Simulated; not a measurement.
# Co2Ag: one candidate structure

Aim: relax Co2Ag from this start, cubic Laves (C15) type (Fd-3m, No. 227), and see where it ends.

Computed with an electronic-structure code (DFT PBE, scalar-relativistic, plane waves, PAW, unless a step's input says otherwise).

## Step 1: The system as given

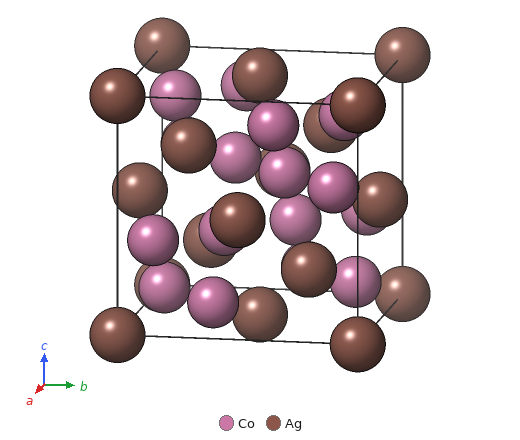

Start, viewed slightly off an axis; cobalt pink, silver brown. Atoms on the faces are drawn again on the opposite ones. The cell drawn here is the conventional one.

Coordinates:

```cif
data_structure
_symmetry_space_group_name_H-M 'P 1'
_symmetry_Int_Tables_number 1
_cell_length_a 4.8347
_cell_length_b 4.8347
_cell_length_c 4.8347
_cell_angle_alpha 60.000
_cell_angle_beta 60.000
_cell_angle_gamma 60.000
_cell_volume 79.91
loop_
_atom_site_label
_atom_site_type_symbol
_atom_site_fract_x
_atom_site_fract_y
_atom_site_fract_z
_atom_site_occupancy
Co1 Co 0.62500 0.62500 0.62500 1
Co2 Co 0.12500 0.62500 0.62500 1
Co3 Co 0.62500 0.62500 0.12500 1
Co4 Co 0.62500 0.12500 0.62500 1
Ag1 Ag 0.00000 0.00000 0.00000 1
Ag2 Ag 0.25000 0.25000 0.25000 1
```

## Step 2: Quick check of gap, pressure and forces

Input file input.yaml:

```yaml
crystal:
  lattice:
    - [0.0, 3.4186718395, 3.4186718395]
    - [3.4186718395, 0.0, 3.4186718395]
    - [3.4186718395, 3.4186718395, 0.0]
  atoms:
    - { symbol: Co, position: [0.625, 0.625, 0.625], spin: 3.0 }
    - { symbol: Co, position: [0.125, 0.625, 0.625], spin: 3.0 }
    - { symbol: Co, position: [0.625, 0.625, 0.125], spin: 3.0 }
    - { symbol: Co, position: [0.625, 0.125, 0.625], spin: 3.0 }
    - { symbol: Ag, position: [0.0, 0.0, 0.0] }
    - { symbol: Ag, position: [0.25, 0.25, 0.25] }
basis:
  ecutwfc: 420
kpoints:
  mp_grid: { grid: [4, 4, 4] }
hamiltonian:
  xc: pbe
scf:
  occupations: { method: gaussian, width: 0.1 }
  lower_state_search: "off"
output:
  forces: true
  stress: true
  eigenvalues: true
  populations: true
magnetization:
  spin_polarized: true
```

The run is started by

```sh
$ dft run input.yaml --threads 1 --pin off --max-ram 2560MiB --backend cpu --events-out ev --progress --plain --runs-dir out
```

The log of the run (excerpt; [...] marks lines left out):

```text
Warning: RAYON_NUM_THREADS=1 ignored (pool sized by the plan → 1); use --threads N
[...]
Pseudopotentials: kind: paw
Pseudopotential: Co, paw, valence charge 17, recommended cutoff 420 eV (normal), Co.paw
Pseudopotential: Ag, paw, valence charge 19, recommended cutoff 420 eV (normal), Ag.paw
Functional definition: PBE
[...]
Crystal: 6 atoms, lattice volume = 79.910 Å³
Basis set: ecut = 420 eV, 1471 PW (Γ), exchange–correlation on 72×72×72 points (8 copies of the dense FFT grid, shifted against one another)
Bands: 71, of which v1, the nominal top of the filled ones, is band 53 counted from 1 (52 counted from 0)
Symmetry: 48 space group operations
Space group: Fd-3m (ITA 227), of the structure as read, at distance tolerance 4.3e-5 Å
Magnetic group: BNS 227.128 (UNI 1630), of the structure as read, at distance tolerance 4.3e-5 Å
k-points: 8 of 64
[...]
Starting moments: Σ|m| = 12 μB on 4 of 6 sites
[...]
SCF iter   1: F=—  HF=-35689.562854 eV  |F-HF|=—  |Δ(HF+E_count)|=         —  Δρ=2.78e-1 (↑1.03e-1 ↓2.78e-1)  dr2=9.84e1  dr2_m=1.74e1  M=5.639 μB ∫|m|=6.114 μB  β_m=0.30  ethr=3.10e-3  ⟨swp⟩=5.3  Hψ=3657  notcnv=0  defer=13
[...]
spin=Collinear: Kerker preconditioning applied to the charge; magnetization (m = ρ↑ − ρ↓) channel mixes plain (no charge-response kernel on spin).
[...]
SCF converged after 14 iterations
Magnetization: 7.2814 μB (56.6407 up, 49.3593 down)
Absolute magnetization: 7.8890 μB (∫|ρ↑−ρ↓|, with the PAW one-centre terms)
Spin contamination: 0.1715 ħ² per cell (⟨S²⟩ above its minimum at these occupations)
Per-site moments (μB) at R_I (Å): [(1.8499767000896823, 0.9971634916492996), (1.8499767000896818, 0.9971634916492996), (1.8499767000896812, 0.9971634916492996), (1.8499767000896783, 0.9971634916492996), (0.024975706993998224, 1.1692778390881085), (0.024975706993998856, 1.1692778390881085)]
Free energy (F): -35683.955781 eV
[...]
E sigma→0 (E₀):  -35683.932479 eV
Entropy (-TS):   -0.046603 eV (-7.767 meV/atom)
Fermi energy:    17.650984 eV
[...]
--- Forces (eV/Å), atoms counted from 1 ---
  atom   1  Co     0.00000000    -0.00000000    -0.00000000
  atom   2  Co     0.00000000    -0.00000000    -0.00000000
  atom   3  Co     0.00000000     0.00000000     0.00000000
  atom   4  Co     0.00000000    -0.00000000    -0.00000000
  atom   5  Ag    -0.00000000    -0.00000000     0.00000000
  atom   6  Ag    -0.00000000    -0.00000000     0.00000000
[...]
--- Stress (GPa, compression-positive) ---
        1.408556       0.000000      -0.000000
        0.000000       1.408556       0.000000
        0.000000       0.000000       1.408556
  P = ⅓ Tr σ = 1.4086 GPa (14.086 kbar)
--- Band table (eV; the first three rows and the last of 16) ---
[...]
--- Löwdin populations: 6 sites ---
  site symbol       q [e]    m [muB]
     0     Co     16.8261     1.8649
     1     Co     16.8261     1.8649
     2     Co     16.8261     1.8649
     3     Co     16.8261     1.8649
     4     Ag     18.7811     0.0562
     5     Ag     18.7811     0.0562
  spilling = 0.010692 (of n_electrons = 106.000000)
```

It took 13 s on 1 thread of Arm Neoverse V1, shared host; peak memory 0.4 GiB.

By site:

```tsv
atom	moment in the atom's sphere (μB)	Löwdin electrons
Co1	1.85	16.83
Co2	1.85	16.83
Co3	1.85	16.83
Co4	1.85	16.83
Ag5	0.02	18.78
Ag6	0.02	18.78
```

The Löwdin counts miss 1.13 of the 106 electrons, which the atomic orbitals do not span, so they are no charges.

From the probe: pressure 1.4 GPa, largest force 0.00 eV/Å, gap on this mesh none (metal). By this gap the next run takes a mesh of 10×10×10.

## Step 3: Full relaxation

Input file input.yaml:

```yaml
crystal:
  lattice:
    - [0.0, 3.4186718395, 3.4186718395]
    - [3.4186718395, 0.0, 3.4186718395]
    - [3.4186718395, 3.4186718395, 0.0]
  atoms:
    - { symbol: Co, position: [0.625, 0.625, 0.625], spin: 2.03 }
    - { symbol: Co, position: [0.125, 0.625, 0.625], spin: 2.03 }
    - { symbol: Co, position: [0.625, 0.625, 0.125], spin: 2.03 }
    - { symbol: Co, position: [0.625, 0.125, 0.625], spin: 2.03 }
    - { symbol: Ag, position: [0.0, 0.0, 0.0] }
    - { symbol: Ag, position: [0.25, 0.25, 0.25] }
basis:
  ecutwfc: 420
kpoints:
  mp_grid: { grid: [10, 10, 10] }
hamiltonian:
  xc: pbe
scf:
  occupations: { method: gaussian, width: 0.1 }
output:
  forces: true
  stress: true
  eigenvalues: true
  populations: true
magnetization:
  spin_polarized: true
relax:
  adjacent_minimum: "off"
  f_tol: 0.01
  max_steps: 80
  cell: { stress_tol: 0.05 }
```

The run is started by

```sh
$ dft run input.yaml --threads 1 --pin off --max-ram 2560MiB --backend cpu --events-out ev --progress --plain --runs-dir out
```

The log of the run:

```text
Warning: RAYON_NUM_THREADS=1 ignored (pool sized by the plan → 1); use --threads N
Engine: dft, aarch64-unknown-linux-gnu
[... 4 set-up lines as earlier in the session ...]
  parameter kappa = 0.804
  parameter beta = 0.06672455060314922
  exchange = pbe_x(kappa = kappa, mu = beta*pi^2/3)
  correlation = pbe_c(beta = beta)
Crystal: 6 atoms, lattice volume = 79.910 Å³
Basis set: ecut = 420 eV, 1471 PW (Γ), exchange–correlation on 72×72×72 points (8 copies of the dense FFT grid, shifted against one another)
Bands: 69, of which v1, the nominal top of the filled ones, is band 53 counted from 1 (52 counted from 0)
[... 2 set-up lines as earlier in the session ...]
Magnetic group: BNS 227.128 (UNI 1630), of the structure as read, at distance tolerance 4.3e-5 Å
k-points: 47 of 1000
Non-local potential: Co, projectors of the file, l = 0: 3, l = 1: 2, l = 2: 3, l = 3: 1
Non-local potential: Ag, projectors of the file, l = 0: 3, l = 1: 2, l = 2: 2, l = 3: 1
PAW form: soft (Blöchl's): semilocal exchange-correlation on the pseudo side does not see the compensation charge
PAW one-centre angular grid: Co, 590 points (default); XC on 64 Gauss nodes
PAW one-centre angular grid: Ag, 590 points (default); XC on 64 Gauss nodes
Initial density: superposition of atomic densities (chi_scale 0.1, normalization cell)
Starting moments: Σ|m| = 8.12 μB on 4 of 6 sites
Initial wavefunctions: pseudopotential atomic-orbital guess
Functional: x = pbe(κ = 0.804, μ = 0.2195149727645171), c = pbe(β = 0.06672455060314922)
SCF iter   1: F=—  HF=-35682.943354 eV  |F-HF|=—  |Δ(HF+E_count)|=         —  Δρ=7.43e-2 (↑4.85e-2 ↓7.43e-2)  dr2=1.70e1  dr2_m=4.46e-1  M=8.083 μB ∫|m|=8.307 μB  β_m=0.30  ethr=3.10e-3  ⟨swp⟩=5.1  Hψ=20214  notcnv=0  defer=102
Mixer restart at iter 1: flushing history
preconditioner: auto → Kerker (q_TF=auto, 2.860 Å⁻¹)  [metal: Δε(μ)=0.008 eV  Ē_g=8.708 eV  σ=0.100 eV  W_gap=0.04  n_scr=26 (ndim 8)  ℏωp=31.6 eV  f_vac=0.000  D(μ)=10.73/eV (n_scr^D=168)]
spin=Collinear: Kerker preconditioning applied to the charge; magnetization (m = ρ↑ − ρ↓) channel mixes plain (no charge-response kernel on spin).
SCF iter   2: F=—  HF=-35682.593684 eV  |F-HF|=—  |Δ(HF+E_count)|=   3.50e-1  Δρ=3.69e-2 (↑2.67e-2 ↓3.69e-2)  dr2=5.65e0  dr2_m=1.72e-1  M=7.753 μB ∫|m|=8.117 μB  β_m=0.44  ethr=3.10e-3  ⟨swp⟩=2.0  Hψ=9701  notcnv=0  defer=702
SCF iter   3: F=—  HF=-35683.773220 eV  |F-HF|=—  |Δ(HF+E_count)|=    1.18e0  Δρ=1.68e-2 (↑1.18e-2 ↓1.68e-2)  dr2=1.52e0  dr2_m=1.72e-2  M=7.277 μB ∫|m|=7.857 μB  β_m=0.72  ethr=3.10e-3  ⟨swp⟩=2.1  Hψ=8753  notcnv=0  defer=703
SCF iter   4: F=—  HF=-35683.814964 eV  |F-HF|=—  |Δ(HF+E_count)|=   4.17e-2  Δρ=1.16e-2 (↑1.16e-2 ↓8.24e-3)  dr2=1.25e-1  dr2_m=2.54e-2  M=6.785 μB ∫|m|=7.568 μB  β_m=0.84  ethr=1.43e-3  ⟨swp⟩=2.7  Hψ=9457  notcnv=0  defer=708
SCF iter   5: F=—  HF=-35683.888392 eV  |F-HF|=—  |Δ(HF+E_count)|=         —  Δρ=4.93e-3 (↑2.63e-3 ↓4.93e-3)  dr2=5.00e-2  dr2_m=1.41e-3  M=6.794 μB ∫|m|=7.548 μB  β_m=0.84  ethr=1.18e-4  ⟨swp⟩=2.0  Hψ=13280  notcnv=0  defer=729
Mixer restart at iter 5: flushing history
SCF iter   6: F=—  HF=-35683.894496 eV  |F-HF|=—  |Δ(HF+E_count)|=   6.10e-3  Δρ=9.69e-3 (↑8.64e-3 ↓9.69e-3)  dr2=1.32e-1  dr2_m=3.68e-4  M=6.832 μB ∫|m|=7.593 μB  β_m=0.48  ethr=4.72e-5  ⟨swp⟩=2.0  Hψ=12243  notcnv=0  defer=728
SCF iter   7: F=—  HF=-35683.871455 eV  |F-HF|=—  |Δ(HF+E_count)|=   2.30e-2  Δρ=3.67e-3 (↑3.02e-3 ↓3.67e-3)  dr2=1.75e-2  dr2_m=1.37e-4  M=6.823 μB ∫|m|=7.583 μB  β_m=0.80  ethr=4.72e-5  ⟨swp⟩=2.0  Hψ=10090  notcnv=0  defer=726
SCF iter   8: F=—  HF=-35683.870543 eV  |F-HF|=—  |Δ(HF+E_count)|=   9.12e-4  Δρ=2.97e-4 (↑2.97e-4 ↓2.97e-4)  dr2=1.26e-4  dr2_m=2.35e-5  M=6.828 μB ∫|m|=7.591 μB  β_m=0.90  ethr=1.65e-5  ⟨swp⟩=2.0  Hψ=11847  notcnv=0  defer=726
SCF iter   9: F=—  HF=-35683.870567 eV  |F-HF|=—  |Δ(HF+E_count)|=   2.38e-5  Δρ=2.03e-4 (↑2.03e-4 ↓1.67e-4)  dr2=9.66e-5  dr2_m=8.25e-7  M=6.827 μB ∫|m|=7.590 μB  β_m=0.95  ethr=1.19e-7  ⟨swp⟩=2.4  Hψ=10785  notcnv=0  defer=726
SCF iter  10: F=—  HF=-35683.870551 eV  |F-HF|=—  |Δ(HF+E_count)|=   1.63e-5  Δρ=6.94e-5 (↑6.94e-5 ↓6.46e-5)  dr2=1.70e-5  dr2_m=5.85e-8  M=6.827 μB ∫|m|=7.591 μB  β_m=0.80  ethr=9.11e-8  ⟨swp⟩=2.5  Hψ=8794  notcnv=0  defer=726
SCF iter  11: F=—  HF=-35683.870547 eV  |F-HF|=—  |Δ(HF+E_count)|=   3.41e-6  Δρ=1.53e-5 (↑8.30e-6 ↓1.53e-5)  dr2=1.50e-7  dr2_m=6.21e-8  M=6.828 μB ∫|m|=7.592 μB  β_m=0.86  ethr=1.61e-8  ⟨swp⟩=2.1  Hψ=8280  notcnv=0  defer=726
SCF iter  12: F=—  HF=-35683.870547 eV  |F-HF|=—  |Δ(HF+E_count)|=   2.24e-7  Δρ=1.31e-5 (↑5.75e-6 ↓1.31e-5)  dr2=1.50e-7  dr2_m=1.16e-8  M=6.828 μB ∫|m|=7.592 μB  β_m=0.93  ethr=1.41e-10  ⟨swp⟩=2.0  Hψ=11430  notcnv=0  defer=726
SCF iter  13: F=—  HF=-35683.870547 eV  |F-HF|=—  |Δ(HF+E_count)|=   5.01e-9  Δρ=1.20e-6 (↑7.68e-7 ↓1.20e-6)  dr2=2.06e-9  dr2_m=7.15e-11  M=6.828 μB ∫|m|=7.592 μB  β_m=0.96  ethr=1.41e-10  ⟨swp⟩=2.0  Hψ=8052  notcnv=0  defer=726
SCF iter  14: F=-35683.870547 eV  HF=-35683.870547 eV  |F-HF|=0.00e0  |Δ(HF+E_count)|=  2.98e-10  Δρ=2.43e-7 (↑1.68e-7 ↓2.43e-7)  dr2=5.39e-11  dr2_m=6.73e-12  M=6.828 μB ∫|m|=7.592 μB  ethr=1.94e-12  ⟨swp⟩=7.2  Hψ=26390  notcnv=0
SCF 1 converged in 14 iterations: F = -35683.870547 eV  dr2 = 5.39e-11
relax step   1: F+E_penalty+E_count = -35683.87054737 eV  Δ(F+E_penalty+E_count) = +0.000e0 eV  max|allowed force component| = 6.553e-18 eV/Å  Δτ_max = 0.0000 Å  P = +0.821 GPa  Ω = 79.910 Å³  (14 SCF iters, dr2 threshold 1.00e-7 eV, accepted)
[... 16 lines left out ...]
relax step   2: F+E_penalty+E_count = -35683.87134383 eV  Δ(F+E_penalty+E_count) = -7.965e-4 eV  max|allowed force component| = 1.388e-17 eV/Å  Δτ_max = 0.0000 Å  P = +0.183 GPa  Ω = 80.250 Å³  energy of the carried Pulay correction = -2.653e-4 eV  (8 SCF iters, dr2 threshold 6.00e-7 eV, accepted)
[... 14 lines left out ...]
relax step   3: F+E_penalty+E_count = -35683.87132417 eV  Δ(F+E_penalty+E_count) = +1.965e-5 eV  max|allowed force component| = 1.188e-17 eV/Å  Δτ_max = 0.0000 Å  P = +0.002 GPa  Ω = 80.348 Å³  energy of the carried Pulay correction = -3.419e-4 eV  (8 SCF iters, dr2 threshold 8.42e-8 eV, accepted)
[... 14 lines left out ...]
relax step   4: F+E_penalty+E_count = -35683.87166624 eV  Δ(F+E_penalty+E_count) = -3.421e-4 eV  max|allowed force component| = 9.939e-18 eV/Å  Δτ_max = 0.0000 Å  P = +0.005 GPa  Ω = 80.348 Å³  stress off target by 4.90e-3 GPa  SCF on the basis re-selected at this cell (its energy is not comparable with the rows above)  (9 SCF iters)
basis re-selected at this cell: Δ(F+E_penalty+E_count) = -3.421e-4 eV, ΔP = +0.003 GPa vs the last step (what re-selecting the basis moved, of the pressure what is left beyond the Pulay correction that the steps carried, after the strain that the cell walked since its last selection, with what the two solves' SCF thresholds leave and, on support functions, any second-order correction that the steps lacked; it is no measure of the basis error at this ecutwfc). This SCF's stress stands 4.90e-3 GPa from its target on what of the cell is left free (relax.cell.stress_tol is 5.00e-2 GPa) and its largest allowed force component is 9.94e-18 eV/Å (relax.f_tol is 1.00e-2 eV/Å): within both
SCF converged after 9 iterations
Magnetization: 6.8447 μB (56.4223 up, 49.5777 down)
Absolute magnetization: 7.6175 μB (∫|ρ↑−ρ↓|, with the PAW one-centre terms)
Spin contamination: 0.1887 ħ² per cell (⟨S²⟩ above its minimum at these occupations)
Per-site moments (μB) at R_I (Å): [(1.7739899676876838, 0.9989823893517573), (1.773989967687684, 0.9989823893517569), (1.773989967687684, 0.9989823893517571), (1.7739899676876836, 0.9989823893517569), (-0.0035768412455041876, 1.1714106857003868), (-0.003576841245503495, 1.1714106857003868)]
Free energy (F): -35683.871666 eV
Harris-Foulkes:  -35683.871666 eV  (|F-HF|=0.00e0)
Internal energy: -35683.829049 eV  (E = F + TS)
E sigma→0 (E₀):  -35683.850358 eV
Entropy (-TS):   -0.042617 eV (-7.103 meV/atom)
Fermi energy:    17.552861 eV
--- Per-component energies (eV) ---
  E_band       = -1526.903634
  E_kinetic    = 2862.134283
  E_local      = -16392.440010  (includes V_loc(G=0)·N_el)
  E_nonlocal   = 1985.960444
  E_hartree    = 7044.273477
  E_xc         = -1002.707209
  E_vxc        = -1286.435321  (∫ρ·V_xc dr)
  E_paw        = -13869.060257  (= ΣΔE_a)
  E_vpaw       = -2784.671223  (= ΣTr[D̂ρ^β])
  E_aug_tail   = 0.001038  (compensation charges beyond the density's cutoff)
  E_ewald      = -16311.990814
  E_smearing   = -0.042617  (= −TS)
  E_closure    = 0.000000  (closes the sum)
  Σ components = -35683.871666   (vs F -35683.871666, Δ=0.00e0)
--- Forces (eV/Å), atoms counted from 1 ---
  atom   1  Co    -0.00000000     0.00000000     0.00000000
  atom   2  Co    -0.00000000     0.00000000    -0.00000000
  atom   3  Co    -0.00000000     0.00000000     0.00000000
  atom   4  Co    -0.00000000     0.00000000     0.00000000
  atom   5  Ag     0.00000000     0.00000000     0.00000000
  atom   6  Ag     0.00000000    -0.00000000    -0.00000000
  max |Σ_I F_I| component: 9.25e-18 eV/Å
--- Stress (GPa, compression-positive) ---
        0.004900       0.000000       0.000000
        0.000000       0.004900       0.000000
        0.000000       0.000000       0.004900
  P = ⅓ Tr σ = 0.0049 GPa (0.049 kbar)
--- Band table (eV; the first three rows and the last of 94) ---
  k-point 0 ↑: bands = ["-78.6791", "-78.6280", "-78.6280", "-78.6280", "-74.5658", "-74.5582", "-42.2980", "-42.0411", "-42.0411", "-42.0411", "-41.8818", "-41.8818", "-41.8208", "-41.8208", "-41.8208", "-41.7622", "-41.7622", "-41.7622", "-38.0440", "-38.0440", "-38.0440", "-38.0092", "-38.0092", "-38.0092", "8.9819", "12.0276", "12.0276", "12.0276", "12.0682", "12.2628", "12.2628", "13.0516", "13.0516", "13.0516", "13.3322", "13.3322", "13.4128", "13.4128", "13.4128", "14.3430", "14.3430", "14.3820", "14.3820", "14.3820", "15.7622", "15.7622", "15.7622", "15.8694", "15.8694", "15.8694", "16.0706", "16.0706", "17.0784", "17.0784", "17.0784", "18.1436", "20.0125", "20.0125", "20.0125", "22.9883", "23.3236", "23.3236", "23.3236", "24.5131", "24.5131", "24.6364", "25.7628", "25.7628", "25.7628"]
[... 3 lines left out ...]
--- Relaxed structure (3 steps of the walk, 3 accepted, 1 SCFs on fresh bases) ---
  F+E_penalty+E_count = -35683.87166624 eV   max|allowed force component| = 9.939e-18 eV/Å   (the final SCF, on the basis selected at the relaxed cell)
  cell:  # Å, volume = 80.3483 Å³
    - [-9.553822561679233e-35, 3.4249077420439638, 3.4249077420439638]
    - [3.4249077420439638, -7.643058049343383e-35, 3.4249077420439638]
    - [3.4249077420439638, 3.4249077420439638, -1.2101508578127026e-34]
  atoms:
    - { symbol: Co, position: [0.6250000000000001, 0.6250000000000001, 0.6250000000000001] }
    - { symbol: Co, position: [0.125, 0.6250000000000001, 0.6250000000000002] }
    - { symbol: Co, position: [0.6250000000000001, 0.6250000000000001, 0.125] }
    - { symbol: Co, position: [0.6250000000000001, 0.125, 0.6250000000000002] }
    - { symbol: Ag, position: [-2.1413541074306826e-35, -2.1452128161471727e-36, -3.816683176012491e-37] }
    - { symbol: Ag, position: [0.25, 0.25, 0.25] }
--- Löwdin populations: 6 sites ---
  site symbol       q [e]    m [muB]
     0     Co     16.8340     1.7799
     1     Co     16.8340     1.7799
     2     Co     16.8340     1.7799
     3     Co     16.8340     1.7799
     4     Ag     18.7649     0.0168
     5     Ag     18.7649     0.0168
  spilling = 0.010700 (of n_electrons = 106.000000)
```

It took 3.7 min on 1 thread of Arm Neoverse V1, shared host; peak memory 0.66 GiB.

Relaxation path:

| step | energy from step 1 (eV/cell) | largest force component (eV/Å) | pressure (GPa) | volume (Å³) |
| --- | --- | --- | --- | --- |
| 1 | 0.0000 | 0.0000 | 0.82 | 79.91 |
| 2 | -0.0008 | 0.0000 | 0.18 | 80.25 |
| 3 | -0.0008 | 0.0000 | 0.00 | 80.35 |
| 4 | -0.0011 | 0.0000 | 0.00 | 80.35 |

Step 1 is the start. Step 4 repeats the geometry before it on a plane-wave basis chosen anew for that cell, so its energy need not be comparable with the rows above.

Lengths and angles in the start's conventional setting:

|  | before | after | change |
| --- | --- | --- | --- |
| a (Å) | 6.837 | 6.850 | +0.2 % |
| b (Å) | 6.837 | 6.850 | +0.2 % |
| c (Å) | 6.837 | 6.850 | +0.2 % |
| volume (Å³/atom) | 13.32 | 13.39 | +0.5 % |
| shortest distance (Å) | 2.417 | 2.422 | +0.2 % |
| space group (0.01 Å) | Fd-3m | Fd-3m | same |

The run keeps the 48 symmetry operations of the start, so it could not have lowered the symmetry.

Site by site:

```tsv
atom	moment in the atom's sphere (μB)	Löwdin electrons
Co1	1.77	16.83
Co2	1.77	16.83
Co3	1.77	16.83
Co4	1.77	16.83
Ag5	0.00	18.76
Ag6	0.00	18.76
```

The Löwdin counts miss 1.13 of the 106 electrons, which the atomic orbitals do not span, so they are no charges.

## Step 4: Results

Formation energies count from the elements, computed with the same settings in runs not shown here.

```
                          quantity                                                                      value
               cell (conventional)  a = 6.850 Å, b = 6.850 Å, c = 6.850 Å, α = 90.00°, β = 90.00°, γ = 90.00°
                       space group                                                            Fd-3m (No. 227)
                            volume                                                              13.39 Å³/atom
                   gap on the mesh                                                               none (metal)
formation energy from the elements                                                             +0.310 eV/atom
                    largest moment                                                                    1.77 μB
```

What this shows: The space group stayed Fd-3m, and from the first guess the volume went from 13.32 to 13.39 Å³/atom. The formation energy of +0.31 eV/atom is positive, so the elements lie lower than this structure; another structure of the compound can lie lower.
